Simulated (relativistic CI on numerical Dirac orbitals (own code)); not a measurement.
Relativistic CI calculation for Ru³⁺

- system: Ru³⁺.
- method: Dirac-Coulomb-Breit CI, KLI orbitals optimised for each configuration, model QED (radiative potential, 1s self-energy scaled to tabulated hydrogen-like ionisation energies), valence Slater integrals scaled by 0.7, one configuration in a parametric crystal field (relativistic CI on numerical Dirac orbitals, in-house)

Input file:
```
atom Ru  Z=44  charge=3  electrons=41
nucleus A=102  rms_radius_fm=4.4809
hamiltonian dirac-coulomb  breit=on  qed=on  c_scale=1
orbitals kli  potential=per-configuration
slater_scale 0.7
correlation none
mixing on
configurations
  [Kr] 4d5
end
crystal_field D4h 10Dq=23350 Ds=2180 Dt=-500
```

Hardware: 1 CPU thread, shared host.

The program writes its results to a structured record and prints no log; tables and figures of this report are taken from that record.

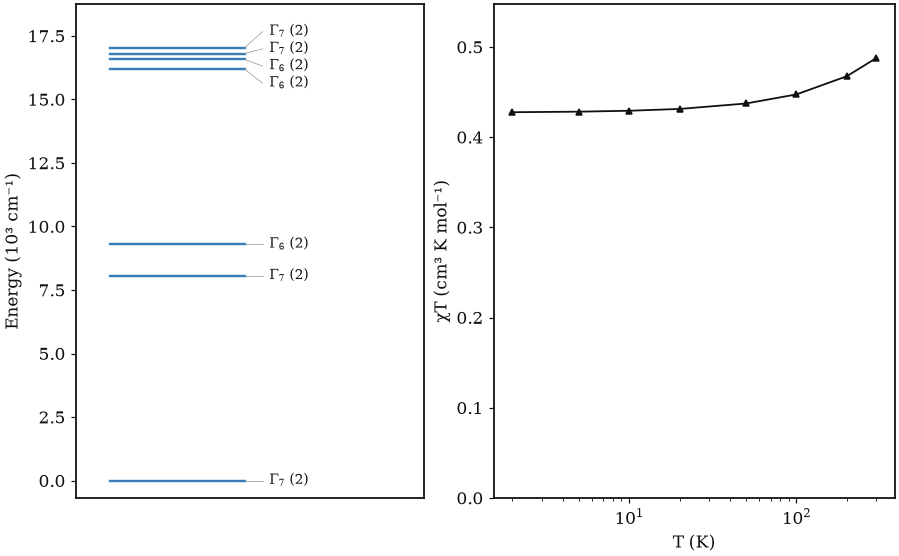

Ru³⁺ (4d⁵) in a field of D4h symmetry with 10Dq = 23,350, Ds = 2,180, Dt = −500 cm⁻¹. Labels give the double-group representation and, in brackets, the degeneracy; the lowest 7 of 126 levels are drawn. One open-shell configuration in a parametric field without covalency; powder susceptibility by Van Vleck's formula. The ground level is Γ₇, a Kramers doublet, with total spin S = 0.52 (from expectation values); its principal g values, for an effective spin of 1/2, are 1.57, 2.37 and 2.37. The next level lies at 8,050 cm⁻¹ (Γ₇). The field lowers the ground state by 24,900 cm⁻¹ against the free ion. χT is 0.428 cm³ K mol⁻¹ at 2 K, 0.437 at 50 K and 0.488 at 300 K, an effective moment of 1.98 μB at room temperature.

Results in brief:

| quantity | value |
| --- | --- |
| outcome | converged |
| levels computed | 126 |
